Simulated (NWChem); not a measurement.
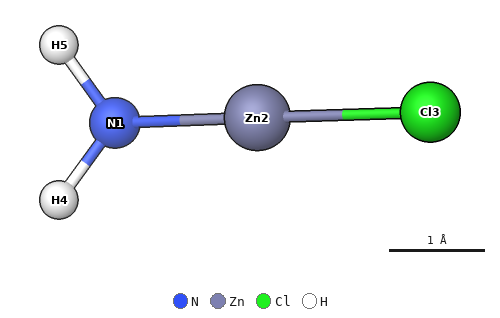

The structure (ball-and-stick view, seen at an oblique angle; atoms are numbered from 1 in the order of the input). Sticks mark near contacts. Bond lengths as drawn: Cl–Zn 2.09 Å, H–N 1.01 Å and N–Zn 1.81 Å.

Single-point calculation, with input and output: ZnNH2Cl

- system: ZnNH2Cl, SMILES [NH2][Zn][Cl]
- method: PBE/cc-pVDZ, RKS, dispersion D3(0) (NWChem 7.3.0)

The run did not end well.

Log:
```
Northwest Computational Chemistry Package (NWChem) 7.3.0
             --------------------------------------------------------

           Job information
           ---------------

    nwchem branch   = 7.3.0
    use scalapack   = T
    input           = mymol.nw
    prefix          = mymol.
    data base       = ./mymol.db
    status          = startup
    nproc           =        1

           Memory information
           ------------------

    heap     =     28835836 doubles =      220.0 Mbytes
    stack    =    115343361 doubles =      880.0 Mbytes
    global   =    144179200 doubles =     1100.0 Mbytes (distinct from heap & stack)
    total    =    288358397 doubles =     2200.0 Mbytes
    verify   = yes
    hardfail = no

           Directory information
           ---------------------

  0 permanent = .
  0 scratch   = .

                                NWChem Input Module
                                -------------------

 Scaling coordinates for geometry "geometry" by  1.889725989
 (inverse scale =  0.529177249)

                             Geometry "geometry" -> ""
                             -------------------------

 Output coordinates in angstroms (scale by  1.889725989 to convert to a.u.)

  No.       Tag          Charge          X              Y              Z
 ---- ---------------- ---------- -------------- -------------- --------------
    1 N                    7.0000    -0.46156000     0.77346000    -0.37330000
    2 Zn                  30.0000     0.59704000    -0.55864000     0.25240000
    3 Cl                  17.0000     1.95214000    -2.00754000     0.91970000
    4 H                    1.0000    -1.09106000     0.51916000    -1.12250000
    5 H                    1.0000    -0.99656000     1.27356000     0.32370000

      Atomic Mass
      -----------

      N                 14.003070
      Zn                63.929100
      Cl                34.968850
      H                  1.007825

 Effective nuclear repulsion energy (a.u.)     231.1366984323

            Nuclear Dipole moment (a.u.)
            ----------------------------
        X                 Y               Z
 ---------------- ---------------- ----------------
    86.5098416202   -82.5440626606    37.4071259439

            XYZ format geometry
            -------------------
     5
 geometry
 N                    -0.46156000     0.77346000    -0.37330000
 Zn                    0.59704000    -0.55864000     0.25240000
 Cl                    1.95214000    -2.00754000     0.91970000
 H                    -1.09106000     0.51916000    -1.12250000
 H                    -0.99656000     1.27356000     0.32370000

 ==============================================================================
                                internuclear distances
 ------------------------------------------------------------------------------
       center one      |      center two      | atomic units |  angstroms
 ------------------------------------------------------------------------------
    2 Zn               |   1 N                |     3.42589  |     1.81291
    3 Cl               |   2 Zn               |     3.95531  |     2.09306
    4 H                |   1 N                |     1.91062  |     1.01106
    5 H                |   1 N                |     1.91053  |     1.01101
 ------------------------------------------------------------------------------
                         number of included internuclear distances:          4
 ==============================================================================

 ==============================================================================
                                 internuclear angles
 ------------------------------------------------------------------------------
        center 1       |       center 2       |       center 3       |  degrees
 ------------------------------------------------------------------------------
    2 Zn               |   1 N                |   4 H                |   115.75
    2 Zn               |   1 N                |   5 H                |   115.76
    4 H                |   1 N                |   5 H                |   107.81
    1 N                |   2 Zn               |   3 Cl               |   175.37
 ------------------------------------------------------------------------------
                            number of included internuclear angles:          4
 ==============================================================================

                      Basis "ao basis" -> "" (spherical)
                      -----
  [basis functions not shown]

 Summary of "ao basis" -> "" (spherical)
 ------------------------------------------------------------------------------
       Tag                 Description            Shells   Functions and Types
 ---------------- ------------------------------  ------  ---------------------
 N                          cc-pVDZ                  6       14   3s2p1d
 Zn                         cc-pVDZ                 15       43   6s5p3d1f
 Cl                         cc-pVDZ                  8       18   4s3p1d
 H                          cc-pVDZ                  3        5   2s1p

  pbe96 is a nonlocal functional; adding pw91lda local functional.

                                 NWChem DFT Module
                                 -----------------

  Caching 1-el integrals
   Time after variat. SCF:     83.8

     ---------------------------------------------
      Total Density - Mulliken Population Analysis
     ---------------------------------------------

    Atom       Charge   Shell Charges
 -----------   ------   -------------------------------------------------------
    1 N    7     7.89   2.00  0.80  0.72  2.57  1.79  0.01
    2 Zn  30    28.99   2.00  2.00  2.00  0.00  0.68  0.03  6.00  6.00  0.27 -0.09  0.07  9.54 -0.00  0.49  0.00
    3 Cl  17    17.54   2.00  2.01  0.95  0.96  6.00  3.20  2.40  0.01
    4 H    1     0.79   0.61  0.13  0.06
    5 H    1     0.79   0.61  0.13  0.06
   Time prior to 1st pass:     83.8

           Memory utilization after 1st SCF pass:
           Heap Space remaining (MW):        0.00                 500
          Stack Space remaining (MW):      115.34           115342748

   convergence    iter        energy       DeltaE   RMS-Dens  Diis-err    time
 ---------------- ----- ----------------- --------- --------- ---------  ------
 d= 0,ls=0.0,diis     1  -2295.0531191318 -2.53D+03  1.63D-02  8.03D-01   138.3
```

The run was set up as follows.

Input file:
```
start mymol
memory stack 880 mb heap 220 mb global 1100 mb
charge 0

geometry units angstroms noautosym nocenter noautoz
  N       -0.461560       0.773460      -0.373300
  Zn       0.597040      -0.558640       0.252400
  Cl       1.952140      -2.007540       0.919700
  H       -1.091060       0.519160      -1.122500
  H       -0.996560       1.273560       0.323700
end

basis spherical bse
  N library cc-pVDZ
  Zn library cc-pVDZ
  Cl library cc-pVDZ
  H library cc-pVDZ
end

dft
  xc xpbe96 cpbe96
  disp vdw 3
  grid fine
  convergence energy 1e-08
  maxiter 100
  mulliken
  print low
end

task dft energy
```

Launch command:
```bash
nwchem mymol.nw > mymol.out
```

What the run reported:

| quantity | value |
| --- | --- |
| outcome | stopped at the time limit |
| hardware | 1 thread of Intel Xeon @ 2.50GHz (Skylake/Cascade Lake), 16 GiB of memory available, shared host |
| wall time | 2.8 min |
| peak memory | 0.17 GiB |

The run was cut off by its time limit, so the output is incomplete.
